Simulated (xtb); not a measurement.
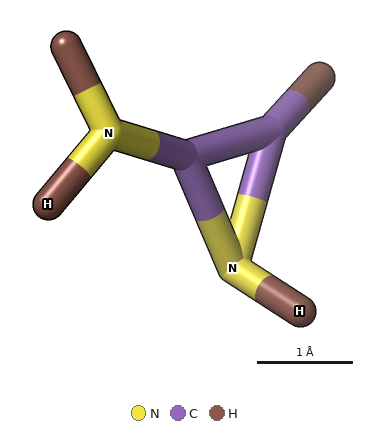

The input geometry (stick view, seen at a tilt). Bond lengths as drawn: C–C 1.29 Å, C–H 1.06 Å, C–N 1.36 to 1.52 Å and H–N 1.01 to 1.03 Å.

## C₂H₄N₂: frequency calculation

The run: frequency calculation of C₂H₄N₂. Method and program: GFN1-xTB (xtb 6.7.1).

The geometry was optimised with GFN1-xTB.

## Input file (coord)
```
$coord
     -1.580812595033      2.142571480101     -0.058449229035  n
      0.102423155955      0.212424113669     -0.000132280829  c
      1.998026328828     -1.066863780919      0.858502578417  c
      0.214030380875     -2.331865346004     -0.998417900685  n
     -2.781204423918      2.065867496702     -1.536328442060  h
     -0.812374363715      3.866814287993      0.209835188878  h
      3.860105760251     -1.408034935459      1.529052996480  h
     -1.000213140503     -3.480913316083     -0.004044013907  h
$end
```

## File .CHRG
```
0
```

## File .UHF
```
0
```

## File xtb.inp
```
$hess
   step=0.005
$end
```

Run on 1 thread of Intel Xeon @ 2.70GHz, 189 GiB of memory available, shared host.

Launch command:
```bash
xtb coord --gfn1 --input xtb.inp --hess | tee out.txt
```

## The program's output
```
* xtb version 6.7.1
   ID    Z sym.   atoms
    1    7 n      1, 4
    2    6 c      2, 3
    3    1 h      5-8

           -------------------------------------------------
          |                Calculation Setup                |
           -------------------------------------------------

          program call               : xtb coord --gfn1 --input xtb.inp --hess
          coordinate file            : coord
          omp threads                :                     1

########################################################################
[WARNING] Please study the warnings concerning your input carefully
-1- prog_main_parseArguments: The use of '--gfn1' is discouraged, please use '--gfn 1' next time
########################################################################

           -------------------------------------------------
          |                 G F N 1 - x T B                 |
           -------------------------------------------------

      * Hamiltonian:
        H0-scaling (s, p, d)           1.850000    2.250000    2.000000
        zeta-weighting                 0.000000
      * Dispersion:
        s8                             2.400000
        a1                             0.630000
        a2                             5.000000
        s9                             0.000000
      * Repulsion:
        kExp                           1.500000
        rExp                           1.000000
      * Coulomb:
        alpha                          2.000000
        third order                    atomic
        anisotropic                    false
      * Halogen bond correction:
        rad-scale                      1.300000
        damping                        0.440000

          ...................................................
          :                      SETUP                      :
          :.................................................:
          :  # basis functions                  24          :
          :  # atomic orbitals                  24          :
          :  # shells                           16          :
          :  # electrons                        22          :
          :  # halogen bonds                     0          :
          :  max. iterations                   250          :
          :  Hamiltonian                  GFN1-xTB          :
          :  restarted?                      false          :
          :  GBSA solvation                  false          :
          :  PC potential                    false          :
          :  electronic temp.          300.0000000     K    :
          :  accuracy                    1.0000000          :
          :  -> integral cutoff          0.2500000E+02      :
          :  -> integral neglect         0.1000000E-07      :
          :  -> SCF convergence          0.1000000E-05 Eh   :
          :  -> wf. convergence          0.2000000E-04 e    :
          :  Broyden damping             0.4000000          :
          :  net charge                          0          :
          :  unpaired electrons                  0          :
          ...................................................

 iter      E             dE          RMSdq      gap      omega  full diag
   1    -12.8057847 -0.128058E+02  0.842E+00    4.55       0.0  T
   2    -12.8326812 -0.268965E-01  0.503E+00    3.95       1.0  T
   3    -12.8210938  0.115874E-01  0.225E+00    4.26       1.0  T
   4    -12.8397400 -0.186462E-01  0.159E-01    4.03       1.0  T
   5    -12.8397942 -0.542170E-04  0.434E-02    4.02       1.0  T
   6    -12.8397992 -0.494153E-05  0.650E-03    4.02       5.4  T
   7    -12.8397993 -0.107184E-06  0.100E-03    4.02      35.2  T
   8    -12.8397993 -0.165853E-08  0.207E-04    4.02     171.2  T
   9    -12.8397993 -0.577245E-10  0.683E-05    4.02     517.5  T
  10    -12.8397993 -0.149054E-10  0.399E-06    4.02    8864.2  T

   *** convergence criteria satisfied after 10 iterations ***

         #    Occupation            Energy/Eh            Energy/eV
      -------------------------------------------------------------
         1        2.0000           -0.7850431             -21.3621
       ...           ...                  ...                  ...
         5        2.0000           -0.5818242             -15.8322
         6        2.0000           -0.5523199             -15.0294
         7        2.0000           -0.5200681             -14.1518
         8        2.0000           -0.4760940             -12.9552
         9        2.0000           -0.4447042             -12.1010
        10        2.0000           -0.4371821             -11.8963
        11        2.0000           -0.3561738              -9.6920 (HOMO)
        12                         -0.2083654              -5.6699 (LUMO)
        13                         -0.1362628              -3.7079
        14                         -0.0948564              -2.5812
        15                         -0.0788149              -2.1447
        16                         -0.0742014              -2.0191
       ...                                ...                  ...
        24                          1.0063977              27.3855
      -------------------------------------------------------------
                  HL-Gap            0.1478084 Eh            4.0221 eV
             Fermi-level           -0.2822696 Eh           -7.6809 eV

 SCC (total)                   0 d,  0 h,  0 min,  0.005 sec
 SCC setup                      ...        0 min,  0.000 sec (  1.665%)
 Dispersion                     ...        0 min,  0.000 sec (  0.734%)
 classical contributions        ...        0 min,  0.000 sec (  0.277%)
 integral evaluation            ...        0 min,  0.001 sec ( 23.358%)
 iterations                     ...        0 min,  0.001 sec ( 28.526%)
 molecular gradient             ...        0 min,  0.002 sec ( 43.424%)
 printout                       ...        0 min,  0.000 sec (  1.841%)

         :::::::::::::::::::::::::::::::::::::::::::::::::::::
         ::                     SUMMARY                     ::
         :::::::::::::::::::::::::::::::::::::::::::::::::::::
         :: total energy             -12.669687822307 Eh    ::
         :: gradient norm              0.000038511548 Eh/a0 ::
         :: HOMO-LUMO gap              4.022071172987 eV    ::
         ::.................................................::
         :: SCC energy               -12.839799261133 Eh    ::
         :: -> electrostatic           0.034081353599 Eh    ::
         :: repulsion energy           0.172020424311 Eh    ::
         :: dispersion energy         -0.001908985485 Eh    ::
         :: halogen bond corr.         0.000000000000 Eh    ::
         :: add. restraining           0.000000000000 Eh    ::
         :: total charge               0.000000000000 e     ::
         :::::::::::::::::::::::::::::::::::::::::::::::::::::

           -------------------------------------------------
          |                Numerical Hessian                |
           -------------------------------------------------
step length          :   0.00500
SCC accuracy         :   0.30000
Hessian scale factor :   1.00000
frozen atoms in %    :   0.00000    0
RMS gradient         :   0.00004
estimated CPU  time      0.00 min

writing file <hessian>.

 projected vibrational frequencies (cm⁻¹)
eigval :       -0.00    -0.00     0.00     0.00     0.00     0.00
eigval :      215.51   304.09   343.73   390.95   619.43   646.61
eigval :      833.12  1049.46  1075.23  1110.52  1215.02  1297.01
eigval :     1504.18  1944.24  3276.32  3292.49  3475.69  3565.35
           -------------------------------------------------
          |                Property Printout                |
           -------------------------------------------------

    * Orbital Energies and Occupations

         #    Occupation            Energy/Eh            Energy/eV
      -------------------------------------------------------------
         1        2.0000           -0.7850431             -21.3621
         2        2.0000           -0.7343468             -19.9826
         3        2.0000           -0.6213036             -16.9065
         4        2.0000           -0.5968665             -16.2416
         5        2.0000           -0.5818242             -15.8322
         6        2.0000           -0.5523199             -15.0294
         7        2.0000           -0.5200681             -14.1518
         8        2.0000           -0.4760940             -12.9552
         9        2.0000           -0.4447042             -12.1010
        10        2.0000           -0.4371821             -11.8963
        11        2.0000           -0.3561737              -9.6920 (HOMO)
        12                         -0.2083653              -5.6699 (LUMO)
        13                         -0.1362629              -3.7079
        14                         -0.0948564              -2.5812
        15                         -0.0788149              -2.1447
        16                         -0.0742014              -2.0191
        17                         -0.0598059              -1.6274
        18                          0.0694283               1.8892
        19                          0.1191676               3.2427
        20                          0.2999312               8.1615
        21                          0.3432637               9.3407
        22                          0.3933272              10.7030
       ...                                ...                  ...
        24                          1.0063977              27.3855
      -------------------------------------------------------------
                  HL-Gap            0.1478084 Eh            4.0221 eV
             Fermi-level           -0.2822695 Eh           -7.6809 eV

  Mulliken/CM5 charges         n(s)   n(p)   n(d)
     1n    -0.42798 -0.87342   1.428  4.000  0.000
     2c     0.25228  0.36448   0.988  2.759  0.000
     3c    -0.05040 -0.05462   1.024  3.027  0.000
     4n    -0.44106 -0.73001   1.548  3.893  0.000
     5h     0.22568  0.41742   0.774  0.000  0.000
     6h     0.21931  0.40932   0.781  0.000  0.000
     7h     0.04791  0.10761   0.952  0.000  0.000
     8h     0.17426  0.35923   0.826  0.000  0.000

Wiberg/Mayer (AO) data.
largest (>0.10) Wiberg bond orders for each atom

 ---------------------------------------------------------------------------
     #   Z sym  total        # sym  WBO       # sym  WBO       # sym  WBO
 ---------------------------------------------------------------------------
     1   7 n    3.154 --     2 c    1.140     5 h    0.924     6 h    0.924
                             3 c    0.143
     2   6 c    3.926 --     3 c    1.817     1 n    1.140     4 n    0.941
     3   6 c    3.888 --     2 c    1.817     7 h    0.977     4 n    0.913
                             1 n    0.143
     4   7 n    2.882 --     8 h    0.975     2 c    0.941     3 c    0.913
     5   1 h    0.958 --     1 n    0.924
     6   1 h    0.960 --     1 n    0.924
     7   1 h    1.001 --     3 c    0.977
     8   1 h    0.998 --     4 n    0.975
 ---------------------------------------------------------------------------

Topologies differ in total number of bonds
Writing topology from bond orders to xtbtopo.mol

 dipole moment from electron density (au)
     X       Y       Z
  -0.4213   0.9909   0.2719  total (Debye):    2.823

           -------------------------------------------------
          |               Frequency Printout                |
           -------------------------------------------------
 projected vibrational frequencies (cm⁻¹)
eigval :       -0.00    -0.00     0.00     0.00     0.00     0.00
eigval :      215.51   304.09   343.73   390.95   619.43   646.61
eigval :      833.12  1049.46  1075.23  1110.52  1215.02  1297.01
eigval :     1504.18  1944.24  3276.32  3292.49  3475.69  3565.35
 reduced masses (amu)
   1: 11.59   2: 10.65   3: 12.01   4: 11.64   5: 11.07   6: 11.77   7:  6.47   8:  4.08
   9:  9.72  10:  5.62  11:  7.98  12:  8.00  13:  2.54  14:  7.10  15: 10.01  16:  3.66
  17:  9.71  18:  2.90  19:  2.50  20: 11.56  21:  1.86  22:  2.14  23:  1.49  24:  2.15
Molecule has no symmetry elements
It seems to be the C1 point group
 IR intensities (km·mol⁻¹)
   1:  4.08   2:  1.31   3:  0.97   4:  2.81   5:  0.50   6:  0.07   7: 85.30   8: 49.97
   9: 10.23  10: 12.75  11:275.52  12:176.35  13:  5.86  14: 10.84  15: 11.53  16:105.91
  17:136.93  18: 40.91  19:101.46  20:292.54  21: 22.58  22:  8.40  23: 14.20  24:  5.10
 Raman intensities (Ä⁴*amu⁻¹)
   1:  0.00   2:  0.00   3:  0.00   4:  0.00   5:  0.00   6:  0.00   7:  0.00   8:  0.00
   9:  0.00  10:  0.00  11:  0.00  12:  0.00  13:  0.00  14:  0.00  15:  0.00  16:  0.00
  17:  0.00  18:  0.00  19:  0.00  20:  0.00  21:  0.00  22:  0.00  23:  0.00  24:  0.00
 output can be read by thermo (or use thermo option).
 writing <g98.out> molden fake output.
 recommended (thermochemical) frequency scaling factor: 1.0
           -------------------------------------------------
          |             Thermodynamic Functions             |
           -------------------------------------------------

c1  symmetry found (for desy threshold:  0.10E+00) used in thermo

          ...................................................
          :                      SETUP                      :
          :.................................................:
          :  # frequencies                          18      :
          :  # imaginary freq.                       0      :
          :  linear?                             false      :
          :  only rotor calc.                    false      :
          :  symmetry                               c1      :
          :  rotational number                       1      :
          :  scaling factor                  1.0000000      :
          :  rotor cutoff                   50.0000000 cm⁻¹ :
          :  imag. cutoff                  -20.0000000 cm⁻¹ :
          :.................................................:

    mode    ω/cm⁻¹     T·S(HO)/kcal·mol⁻¹    T·S(FR)/kcal·mol⁻¹   T·S(vib)
   ------------------------------------------------------------------------
       1    215.51    -0.59526 ( 99.71%)    -0.62336 (  0.29%)    -0.59534
   ------------------------------------------------------------------------

   temp. (K)  partition function   enthalpy   heat capacity  entropy
                                   cal/mol     cal/K/mol   cal/K/mol   J/K/mol
 298.15  VIB   3.36                 1322.784     10.414      6.844
         ROT  0.277E+05              888.752      2.981     23.311
         INT  0.931E+05             2211.536     13.395     30.155
         TR   0.406E+27             1481.254      4.968     37.976
         TOT                        3692.7900    18.3629    68.1311   285.0606

       T/K    H(0)-H(T)+PV         H(T)/Eh          T*S/Eh         G(T)/Eh
   ------------------------------------------------------------------------
    298.15    0.588484E-02    0.654793E-01    0.323713E-01    0.331080E-01
   ------------------------------------------------------------------------

         :::::::::::::::::::::::::::::::::::::::::::::::::::::
         ::                  THERMODYNAMIC                  ::
         :::::::::::::::::::::::::::::::::::::::::::::::::::::
         :: total free energy         -12.636579851146 Eh   ::
         ::.................................................::
         :: total energy              -12.669687822307 Eh   ::
         :: zero point energy           0.059594424046 Eh   ::
         :: G(RRHO) w/o ZPVE           -0.026486452886 Eh   ::
         :: G(RRHO) contrib.            0.033107971161 Eh   ::
         :::::::::::::::::::::::::::::::::::::::::::::::::::::

           -------------------------------------------------
          | TOTAL ENERGY              -12.669687822307 Eh   |
          | TOTAL ENTHALPY            -12.604208562760 Eh   |
          | TOTAL FREE ENERGY         -12.636579851146 Eh   |
          | GRADIENT NORM               0.000038529721 Eh/α |
          | HOMO-LUMO GAP               4.022071290879 eV   |
           -------------------------------------------------

------------------------------------------------------------------------
------------------------------------------------------------------------
 total:
 *  cpu-time:     0 d,  0 h,  0 min,  0.208 sec
 * ratio c/w:     0.999 speedup
 SCF:
 *  cpu-time:     0 d,  0 h,  0 min,  0.005 sec
 * ratio c/w:     1.000 speedup
 analytical hessian:
 *  cpu-time:     0 d,  0 h,  0 min,  0.197 sec
 * ratio c/w:     0.999 speedup
```

## File vibspectrum
```
$vibrational spectrum
#  mode     symmetry     wave number   IR intensity    selection rules
#                         cm**(-1)      (km*mol⁻¹)        IR
     1                      -0.00         0.00000          -
     2                      -0.00         0.00000          -
     3                       0.00         0.00000          -
     4                       0.00         0.00000          -
     5                       0.00         0.00000          -
     6                       0.00         0.00000          -
     7        a            215.51        85.30020         YES
     8        a            304.09        49.96719         YES
     9        a            343.73        10.23240         YES
    10        a            390.95        12.75467         YES
    11        a            619.43       275.51738         YES
    12        a            646.61       176.35283         YES
    13        a            833.12         5.85634         YES
    14        a           1049.46        10.84481         YES
    15        a           1075.23        11.52810         YES
    16        a           1110.52       105.91339         YES
    17        a           1215.02       136.93239         YES
    18        a           1297.01        40.90760         YES
    19        a           1504.18       101.45950         YES
    20        a           1944.24       292.53887         YES
    21        a           3276.32        22.58209         YES
    22        a           3292.49         8.40163         YES
    23        a           3475.69        14.19629         YES
    24        a           3565.35         5.09993         YES
$end
```

## Standard error
```
normal termination of xtb
```

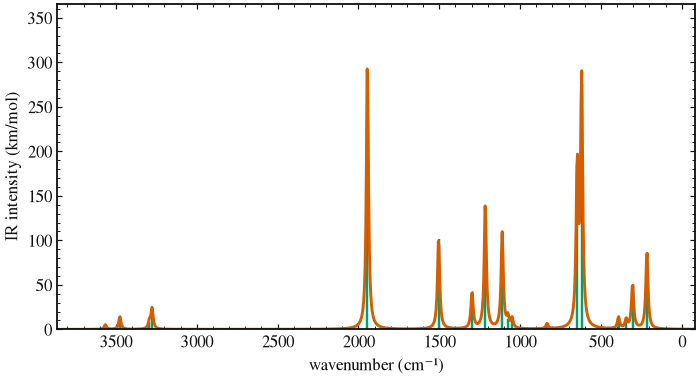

Harmonic infrared spectrum, unscaled: sticks (degenerate modes added up, dark ones marked on the axis) with a Lorentzian envelope of 16 cm⁻¹ full width, scaled to the tallest stick. 18 modes from 216 to 3565 cm⁻¹, none imaginary. The strongest line is at 1944 cm⁻¹ (293 km/mol).

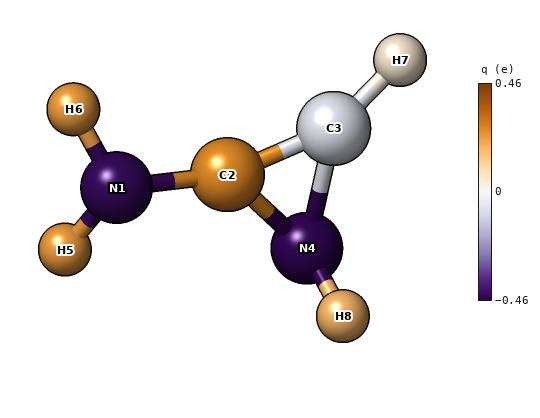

Mulliken charges, as the colour of each atom (ball-and-stick view, seen at a tilt; atoms are numbered from 1 in the order of the input). By element: N −0.44 to −0.43, C −0.05 to +0.25 and H +0.05 to +0.23 e.

## Results in brief

- outcome: converged
- electrons treated: 22
- total energy: −12.669688 hartree
- dispersion energy: −0.001909 hartree
- basis functions: 24
- HOMO: −9.69 eV
- LUMO: −5.67 eV
- zero-point energy: 0.059594 hartree
- dipole moment: 2.82 D
- wavenumbers, lowest and highest: 216 and 3565 cm⁻¹
- peak memory: 0.07 GiB

## Remarks

Settings chosen away from the usual ones: method = gfn1-xtb; task = frequencies; x = {"hess_step": 0.005}; geo = {"prev": "A"}.
